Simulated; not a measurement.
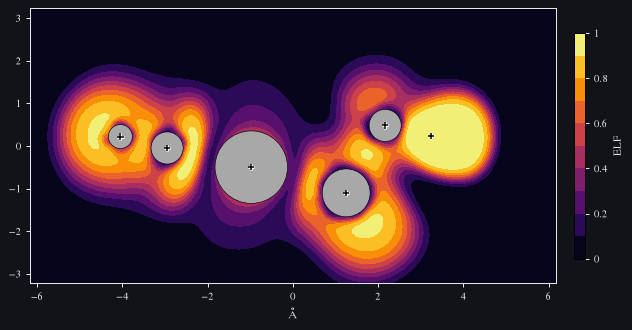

The electron localisation function on a plane through atoms (crosses mark nuclei in the plane; grey discs cover the cores).

Theory: RKS PBE0-D4/def2-TZVP.

Candidates:
A. O₃RuS
B. C₂H₃AgOS
C. C₄H₁₀F₃NTi

Q: Which candidate gave the map?

A: Candidate B: C₂H₃AgOS on the plane of atoms S4, C5 and H8, which holds Ag, C, O, S and H. C–O (1.13 Å): the ELF peaks at about 0.85 between the atoms (a multiple bond). C–S (1.83 Å): the ELF peaks at about 0.90 between the atoms; localised, covalent bonding.

Cost: 3 timed runs behind this (PBE0-D4/def2-TZVP single point; inputs of 5 to 19 atoms) took 2.3 to 14 s of wall time each, on 4 threads of Arm Neoverse V2. The hosts were shared, and the program was a development build.
